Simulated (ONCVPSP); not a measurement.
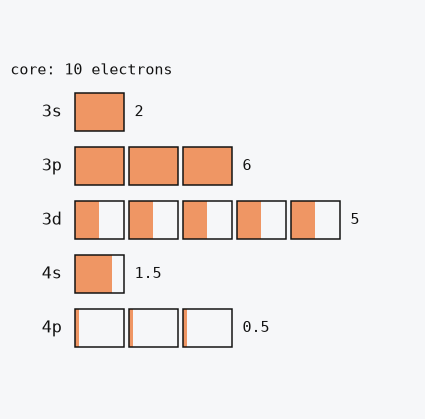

Fig. 1: The valence shells of the reference configuration: a box for each of the 2l + 1 orbitals, shaded by the share of the shell that is filled, with the electron count at the right.

## Mn: pseudopotential generation

System: manganese (Mn, Z = 25), core [Ne], reference valence 3s2 3p6 3d5 4s1.5 4p0.5, valence charge 15.
Method: ONCV potential, revPBE, scalar-relativistic, made with ONCVPSP 4.0.1.

Key numbers:

- outcome: generated, with a ghost state
- cutoffs needed: 75 Ha and 87 Ha (the cutoffs at which the residual kinetic energy of the hardest occupied pseudo-wave falls to 1 and 0.1 mHa per electron)
- ghost test: GHOST(-) flagged for p at -1535.9 eV; no localised positive-energy state flagged
- configuration tests: 1 of 4 tests not solved
- rms error of d²Exc/dni dnj: 1.15 mHa without and 1.87 mHa with the model core
- largest excitation error among the tests solved: -0.4 meV (all-electron minus pseudo) for 3s2 3p6 3d5 4s0 4p0
- range over which the phases arctan(r R′/R) at the test radius agree within 0.05 rad (a looser test near the poles than one of phase shifts): s: over the whole range computed; p: over the whole range computed; d: over the whole range computed; f: over the whole range computed
- hardware: 1 CPU thread, shared host
- wall time: 6.1 s

Remarks:

The potential has a bound ghost state, so it can't be used as it stands. Warnings of the program, in the generation or the tests: psatom: WARNING lschvkbb convergence error n,l,iter= 3 1 3.

Input:
```
# ATOM AND REFERENCE CONFIGURATION
# atsym  z   nc   nv     iexc    psfile
  Mn 25.00    3    5  -102130      upf
#
#   n    l    f
    1    0    2.00
    2    0    2.00
    2    1    6.00
    3    0    2.00
    3    1    6.00
    3    2    5.00
    4    0    1.50
    4    1    0.50
#
# PSEUDOPOTENTIAL AND OPTIMIZATION
# lmax
    3
#
#   l,   rc,      ep,       ncon, nbas, qcut
    0    1.25    0.00    3    8   12.20
    1    1.40    0.00    3    7    8.00
    2    1.15    0.00    3    8   15.20
    3    1.40    0.35    5    9    7.00
#
# LOCAL POTENTIAL
# lloc, lpopt,  rc(5),   dvloc0
    4    1    0.80    3.00
#
# VANDERBILT-KLEINMAN-BYLANDER PROJECTORs
# l, nproj, debl
    0    3    2.70
    1    2    2.70
    2    2    1.80
    3    1    0.40
#
# MODEL CORE CHARGE
# icmod, fcfact, rcfact
    3    4.80    1.70
#
# LOG DERIVATIVE ANALYSIS
# epsh1, epsh2, depsh
   -5.00    5.00    0.04
#
# OUTPUT GRID
# rlmax, drl
    6.00    0.01
#
# TEST CONFIGURATIONS
# ncnf
    4
# nvcnf
#   n    l    f
    5
    3    0    2.00
    3    1    6.00
    3    2    5.00
    4    0    2.00
    4    1    0.00
#
    5
    3    0    2.00
    3    1    6.00
    3    2    5.00
    4    0    1.00
    4    1    0.00
#
    5
    3    0    2.00
    3    1    6.00
    3    2    5.00
    4    0    0.00
    4    1    0.00
#
    5
    3    0    2.00
    3    1    6.00
    3    2    4.00
    4    0    0.00
    4    1    0.00
#
```

Run as:
```bash
oncvpsp.x < Mn.dat > Mn.out
```

Output (extracts):
```
ONCVPSP  (Optimized Norm-Conservinng Vanderbilt PSeudopotential)
scalar-relativistic version 4.0.1

#   n    l    f        energy (Ha)
    1    0    2.00    -2.3633570E+02
    2    0    2.00    -2.7373621E+01
    2    1    6.00    -2.3186562E+01
    3    0    2.00    -3.1893457E+00
    3    1    6.00    -2.0377515E+00
    3    2    5.00    -2.7701095E-01
    4    0    1.50    -2.0482340E-01
    4    1    0.50    -6.3704695E-02

Reference configufation results
  iterations    34
  all-electron total energy (Ha)   -1.15836256D+03

Begin loop to  construct optimized pseudo wave functions
and semi-local pseudopoentials for all angular momenta

   Wellstate for l =  0  n =  5
     eigenvalue =   2.4952
     asymptotic potential =   2.9952
     half-point radius =  2.5131

Calculating optimized projector #   1

 for l=   0

    Fraction of norm inside rc  0.892726
    Optimizing pswf for qcut=  12.19 a_B^-1,  ecut=  74.32 Ha
    Residual kinetic energy error=  2.02D-08 Ha

    Energy error per electron        Cutoff
         Ha          eV             Ha
         0.01000     0.27211       33.84
         0.00100     0.02721       44.15
         0.00010     0.00272       52.60
         0.00001     0.00027       59.67

Calculating optimized projector #   2

 for l=   0

    Fraction of norm inside rc  0.032899
    Optimizing pswf for qcut=  12.19 a_B^-1,  ecut=  74.32 Ha
    Residual kinetic energy error=  3.21D-09 Ha

    Energy error per electron        Cutoff
         Ha          eV             Ha
         0.01000     0.27211       22.07
         0.00100     0.02721       35.63
         0.00010     0.00272       46.06
         0.00001     0.00027       54.69

Calculating optimized projector #   3

 for l=   0

    Fraction of norm inside rc  0.070581
    Optimizing pswf for qcut=  12.19 a_B^-1,  ecut=  74.32 Ha
    Residual kinetic energy error=  1.88D-08 Ha

    Energy error per electron        Cutoff
         Ha          eV             Ha
         0.01000     0.27211       30.17
         0.00100     0.02721       42.11
         0.00010     0.00272       51.73
         0.00001     0.00027       59.66

Calculating optimized projector #   1

 for l=   1

    Fraction of norm inside rc  0.902234
    Optimizing pswf for qcut=   7.99 a_B^-1,  ecut=  31.89 Ha
    Residual kinetic energy error=  2.94D-05 Ha

    Energy error per electron        Cutoff
         Ha          eV             Ha
         0.01000     0.27211       20.72
         0.00100     0.02721       25.64
         0.00010     0.00272       29.63
         0.00001     0.00027       56.38

Calculating optimized projector #   2

 for l=   1

    Fraction of norm inside rc  0.016724
    Optimizing pswf for qcut=   7.99 a_B^-1,  ecut=  31.89 Ha
    Residual kinetic energy error=  2.65D-06 Ha

    Energy error per electron        Cutoff
         Ha          eV             Ha
         0.01000     0.27211       12.80
         0.00100     0.02721       19.54
         0.00010     0.00272       25.23
         0.00001     0.00027       29.48

   Wellstate for l =  2  n =  5
     eigenvalue =   1.5230
     asymptotic potential =   2.0230
     half-point radius =  4.1643

Calculating optimized projector #   1

 for l=   2

    Fraction of norm inside rc  0.573367
    Optimizing pswf for qcut=  15.21 a_B^-1,  ecut= 115.71 Ha
    Residual kinetic energy error=  8.77D-08 Ha

    Energy error per electron        Cutoff
         Ha          eV             Ha
         0.01000     0.27211       60.58
         0.00100     0.02721       75.29
         0.00010     0.00272       87.17
         0.00001     0.00027       96.85

Calculating optimized projector #   2

 for l=   2

    Fraction of norm inside rc  0.064766
    Optimizing pswf for qcut=  15.21 a_B^-1,  ecut= 115.71 Ha
    Residual kinetic energy error=  1.82D-08 Ha

    Energy error per electron        Cutoff
         Ha          eV             Ha
         0.01000     0.27211       53.44
         0.00100     0.02721       70.33
         0.00010     0.00272       84.09
         0.00001     0.00027       95.05

   Wellstate for l =  3  n =  4
     eigenvalue =   0.3500
     asymptotic potential =   0.8500
     half-point radius =  8.3910

Calculating optimized projector #   1

 for l=   3

    Fraction of norm inside rc  0.000515
    Optimizing pswf for qcut=   7.00 a_B^-1,  ecut=  24.49 Ha
    Residual kinetic energy error=  2.81D-06 Ha

    Energy error per electron        Cutoff
         Ha          eV             Ha
         0.01000     0.27211        1.14
         0.00100     0.02721        2.97
         0.00010     0.00272        9.32
         0.00001     0.00027       18.96

Construct Vanderbilt / Kleinmman-Bylander projectors

B matrix Hermiticity error, ll=   0
   1   2    2.6289E-04
   1   3   -6.9718E-04
   2   3    9.8480E-05

  Orthonormal projector coefficients  2.1740E+01  3.7060E+00  3.6645E-01

B matrix Hermiticity error, ll=   1
   1   2    1.0244E-04

  Orthonormal projector coefficients -8.1474E+01  2.5631E+00

B matrix Hermiticity error, ll=   2
   1   2   -1.4713E-04

  Orthonormal projector coefficients -1.1368E+01 -2.1497E+00

Model core correction analysis
  based on d2Exc/dn_idn_j

d2excae - all-electron derivatives

   -4.304912D-02   -3.967455D-02   -2.785498D-02   -1.945221D-03
   -7.793108D-04
   -3.967487D-02   -3.785626D-02   -2.766565D-02   -2.350615D-03
   -8.332241D-04
   -2.785552D-02   -2.766594D-02   -2.562221D-02   -7.899883D-03
   -3.251743D-03
   -1.944884D-03   -2.350010D-03   -7.897690D-03   -3.369003D-02
   -2.558723D-02
   -7.792815D-04   -8.330891D-04   -3.249394D-03   -2.559102D-02
   -2.932702D-02

d2excps - pseudofunction derivatives with no core correction

   -4.342777D-02   -4.061023D-02   -3.072812D-02   -2.041635D-03
   -8.412528D-04
   -4.061037D-02   -3.854485D-02   -3.011710D-02   -2.424027D-03
   -8.640642D-04
   -3.072856D-02   -3.011733D-02   -2.713106D-02   -8.074219D-03
   -3.329499D-03
   -2.041257D-03   -2.423418D-03   -8.072033D-03   -3.369729D-02
   -2.558992D-02
   -8.412180D-04   -8.639282D-04   -3.327154D-03   -2.559370D-02
   -2.932809D-02

rms 2nd derivative error    1.153861E-03

rmatch, rhocmatch    0.4362   35.7159

Teter function model core charge with specified parameters

d2excps - pseudofunction derivatives with core correction

   -3.728668D-02   -3.545279D-02   -2.685529D-02   -1.576211D-03
   -6.479336D-04
   -3.545287D-02   -3.424787D-02   -2.679280D-02   -2.030045D-03
   -7.019606D-04
   -2.685557D-02   -2.679300D-02   -2.443488D-02   -7.786442D-03
   -3.207643D-03
   -1.575833D-03   -2.029416D-03   -7.784246D-03   -3.366392D-02
   -2.557594D-02
   -6.478874D-04   -7.018166D-04   -3.205293D-03   -2.557972D-02
   -2.932229D-02

rms 2nd derivative error    1.869602E-03

Pseudoatom total energy -104.114839

Diagnostic tests using Vanderbilt-Kleinman-Bylander pseudopotentials
  1 or more projectors used as specified by nproj input data

   l    rcore       rmatch      e in        delta e   norm test  slope test

   0   1.2574780   1.2956577  -3.1893457  -0.0000007   1.0001656   1.0001668
   0   1.2574780   1.2956577  -0.2048234   0.0000063   1.0000634   1.0000505
   0   1.2574780   1.2956577   2.4951766   0.0001391   1.0003577   1.0003577

   1   1.4004385   1.4429588  -2.0377515   0.0000928   0.9999655   1.0000088
   1   1.4004385   1.4429588  -0.0637047   0.0000073   1.0002366   1.0000809

   2   1.1564548   1.1915673  -0.2770110  -0.0000035   1.0000899   1.0000821
   2   1.1564548   1.1915673   1.5229890  -0.0000077   1.0002831   1.0002831

   3   1.4004385   1.4429588   0.3500000   0.0000446   1.0000030   1.0000030

 Testing for bound ghosts
   n   l    E NL Schr. Eq   E Basis Diag.   E Cutoff

   1   0       -3.189346       -3.189333    221.22
   2   0       -0.204817        0.003323    221.22

       1                      -56.443595    113.98  WARNING - GHOST(-)
   2   1       -2.037659       -2.037601    113.98
   3   1       -0.063697        0.176278    113.98

   3   2       -0.277014       -0.259677    257.26

 Testing for highly-localized positive-energy ghosts
       l    <radius>/rc     E Basis Diag.   E Cutoff

Test configuration 0

   n   l     f        eae           eps        diff
   1   0  2.0000 -236.33570070
   2   0  2.0000  -27.37362057
   2   1  6.0000  -23.18656193
   3   0  2.0000   -3.18934567   -3.18934634   -6.67D-07
   3   1  6.0000   -2.03775154   -2.03765879    9.28D-05
   3   2  5.0000   -0.27701095   -0.27701442   -3.47D-06
   4   0  1.5000   -0.20482340   -0.20481712    6.28D-06
   4   1  0.5000   -0.06370469   -0.06369739    7.30D-06

    Total energies and differences
      AE_ref= -1.15836256D+03  AE_tst= -1.15836256D+03  dif=  0.00D+00
      PS_ref= -1.04114839D+02  PS_tst= -1.04114839D+02  dif=  4.26D-13
      PSP excitation error= -4.26D-13

Test configuration 1

   n   l     f        eae           eps        diff
   1   0  2.0000 -236.30418152
   2   0  2.0000  -27.34382636
   2   1  6.0000  -23.15666106
   3   0  2.0000   -3.15800011   -3.15800155   -1.44D-06
   3   1  6.0000   -2.00630328   -2.00619846    1.05D-04
   3   2  5.0000   -0.24681870   -0.24679953    1.92D-05
   4   0  2.0000   -0.18560202   -0.18559800    4.02D-06

    Total energies and differences
      AE_ref= -1.15836256D+03  AE_tst= -1.15843186D+03  dif= -6.93D-02
      PS_ref= -1.04114839D+02  PS_tst= -1.04184149D+02  dif= -6.93D-02
      PSP excitation error=  7.78D-06

Test configuration 2

   n   l     f        eae           eps        diff
   1   0  2.0000 -236.60784259
   2   0  2.0000  -27.64058870
   2   1  6.0000  -23.45399984
   3   0  2.0000   -3.45905979   -3.45900300    5.68D-05
   3   1  6.0000   -2.30791692   -2.30778114    1.36D-04
   3   2  5.0000   -0.54478026   -0.54482930   -4.90D-05
   4   0  1.0000   -0.43195529   -0.43192960    2.57D-05

    Total energies and differences
      AE_ref= -1.15836256D+03  AE_tst= -1.15812572D+03  dif=  2.37D-01
      PS_ref= -1.04114839D+02  PS_tst= -1.03877990D+02  dif=  2.37D-01
      PSP excitation error= -8.87D-06

Test configuration 3

   n   l     f        eae           eps        diff
   1   0  2.0000 -236.96549404
   2   0  2.0000  -27.98824985
   2   1  6.0000  -23.80248574
   3   0  2.0000   -3.81082712   -3.81074471    8.24D-05
   3   1  6.0000   -2.65975186   -2.65960434    1.48D-04
   3   2  5.0000   -0.88950722   -0.88967626   -1.69D-04

    Total energies and differences
      AE_ref= -1.15836256D+03  AE_tst= -1.15755825D+03  dif=  8.04D-01
      PS_ref= -1.04114839D+02  PS_tst= -1.03310510D+02  dif=  8.04D-01
      PSP excitation error= -1.54D-05

Test configuration 4

psatom: WARNING lschvkbb convergence error n,l,iter=   3   1   3
ea(ii),et,emin,emax -6.369739E-02 -7.006713E-02 -7.006713E-02 -7.006713E-02
run_config: WARNING for fully non-local PS atom, stg. 1
 WARNING no output for configuration 5
```

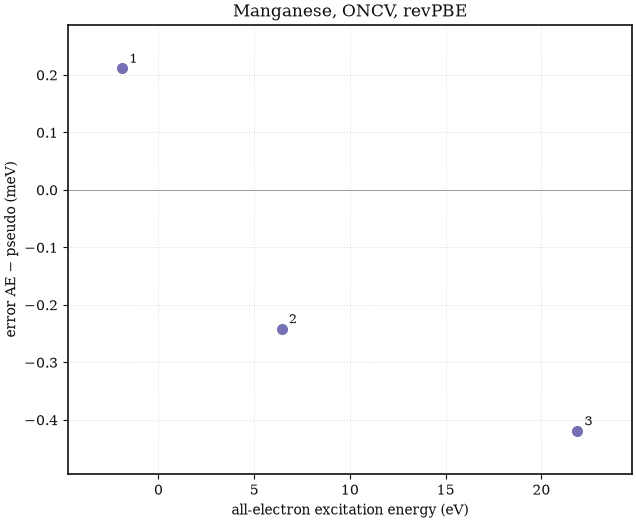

Fig. 2: Errors, all-electron minus pseudo, of the energies of valence configurations relative to the unpolarised reference 3s2 3p6 3d5 4s1.5 4p0.5. Points: 1 = 3s2 3p6 3d5 4s2 4p0; 2 = 3s2 3p6 3d5 4s1 4p0; 3 = 3s2 3p6 3d5 4s0 4p0. Not all tests gave a result: 1 of 4 tests not solved.

- Worst configuration: 3s2 3p6 3d5 4s0 4p0 (charge +2): the error is -0.4 meV on an all-electron energy of +21.89 eV relative to the reference, or 0.0019 %.
- Errors in meV: 3s2 3p6 3d5 4s2 4p0: +0.2; 3s2 3p6 3d5 4s1 4p0: -0.2; 3s2 3p6 3d5 4s0 4p0: -0.4.
- Configurations within 10 meV and within 50 meV: 3 and 3 of 3. The potential isn't sound: its ghost test gives GHOST(-) flagged for p at -1535.9 eV; no localised positive-energy state flagged.

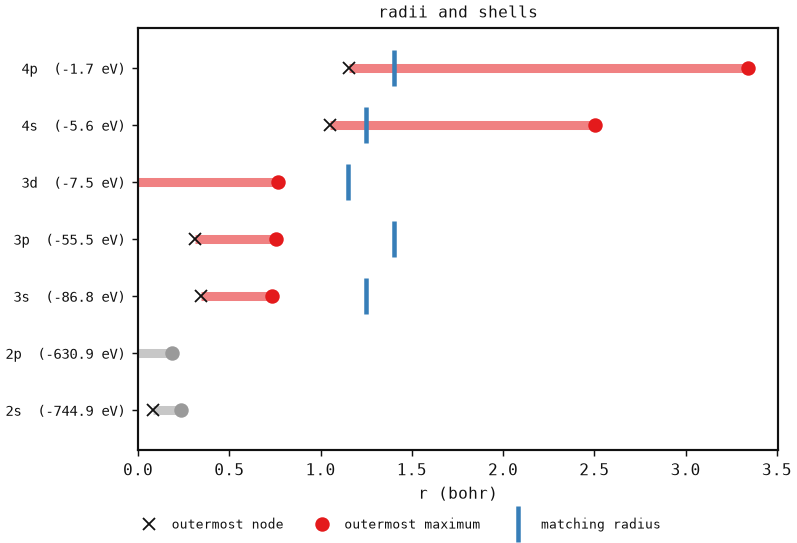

Fig. 3: Outer shells of the all-electron reference atom: each bar runs from the outermost node (or the nucleus) to the outermost maximum of u(r); the tick is the radius chosen for the pseudo-wave. Shells without a tick have no pseudo-wave of their own. Levels, nodes and maxima are from ld1.x, scalar-relativistic.

- Radii against the shells: 3s: 1.25 bohr, outside the maximum; 3p: 1.40 bohr, outside the maximum; 3d: 1.15 bohr, outside the maximum; 4s: 1.25 bohr, between node and maximum; 4p: 1.40 bohr, between node and maximum.

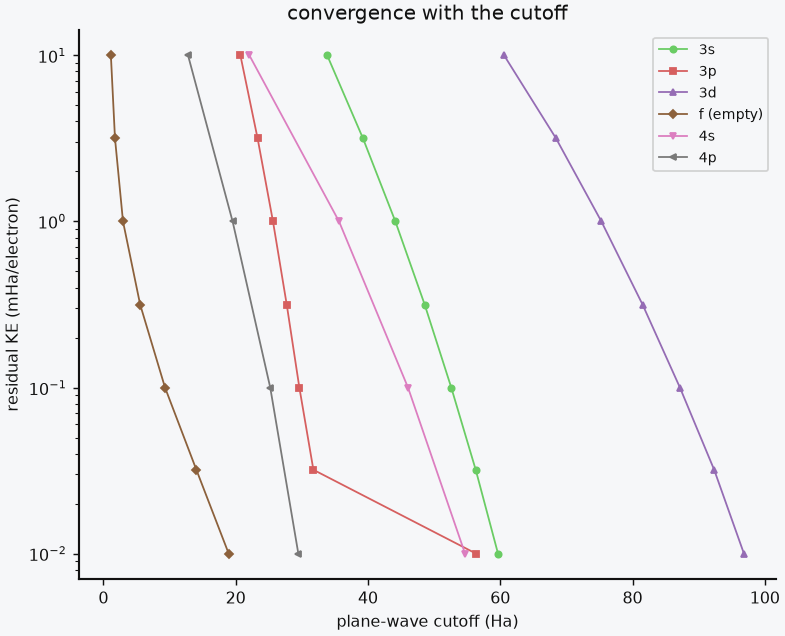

Fig. 4: Residual kinetic energy of the pseudo-waves (the first of each channel, and further valence shells) beyond the plane-wave cutoff, as the generator prints it.

- Hardest wave at 1 mHa per electron: 3d, with rc = 1.15 bohr and qcut = 15.2 1/bohr. The optimisation minimises, but can't always remove, the kinetic energy above qcut²/2 = 115.5 Ha, and a larger rc would as a rule soften the wave at some cost in transferability.
- Cutoffs for 1 mHa per electron: 3d: 75 Ha; 3s: 44 Ha; 4s: 36 Ha; 3p: 26 Ha; 4p: 20 Ha; f (empty): 3.0 Ha.
- Cutoffs for the occupied states: 75 Ha for 1 mHa and 87 Ha for 0.1 mHa per electron. The first is set by 3d.

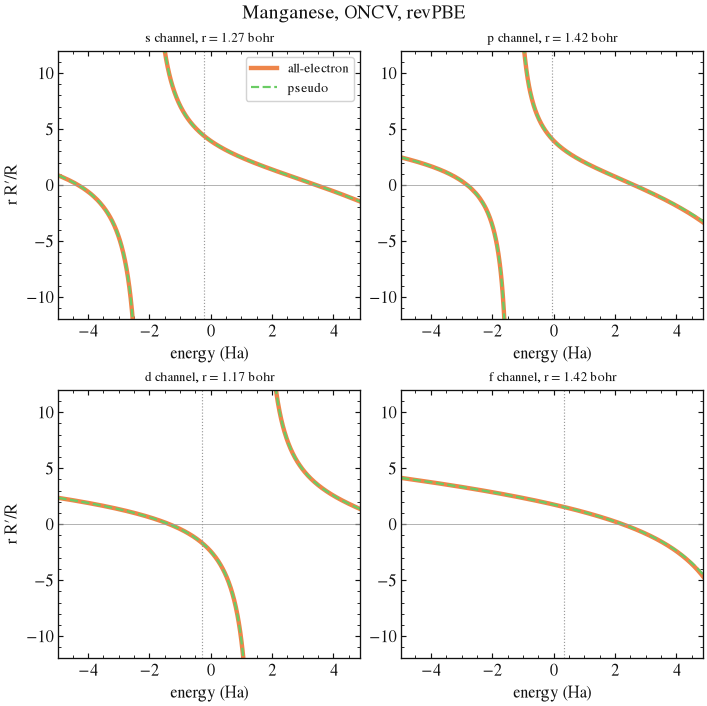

Fig. 5: Logarithmic derivatives r R′/R at the test radius against energy, all-electron atom (solid) and pseudo-atom (dashed). Here R(r) is the radial function. The dotted line marks the reference energy of the channel.

- Zeros of the logarithmic derivative: s: all-electron -4.3 and 3.4 Ha, pseudo -4.3 and 3.4 Ha; p: all-electron -2.8 and 2.6 Ha, pseudo -2.8 and 2.6 Ha; d: all-electron -1.4 Ha, pseudo -1.4 Ha; f: all-electron 2.2 Ha, pseudo 2.2 Ha.
- Ghost states: the plot shows none: pseudo and all-electron curves have the same branches in all channels drawn. The separate test gives: GHOST(-) flagged for p at -1535.9 eV; no localised positive-energy state flagged. The bound ghosts lie below the range of the plot.
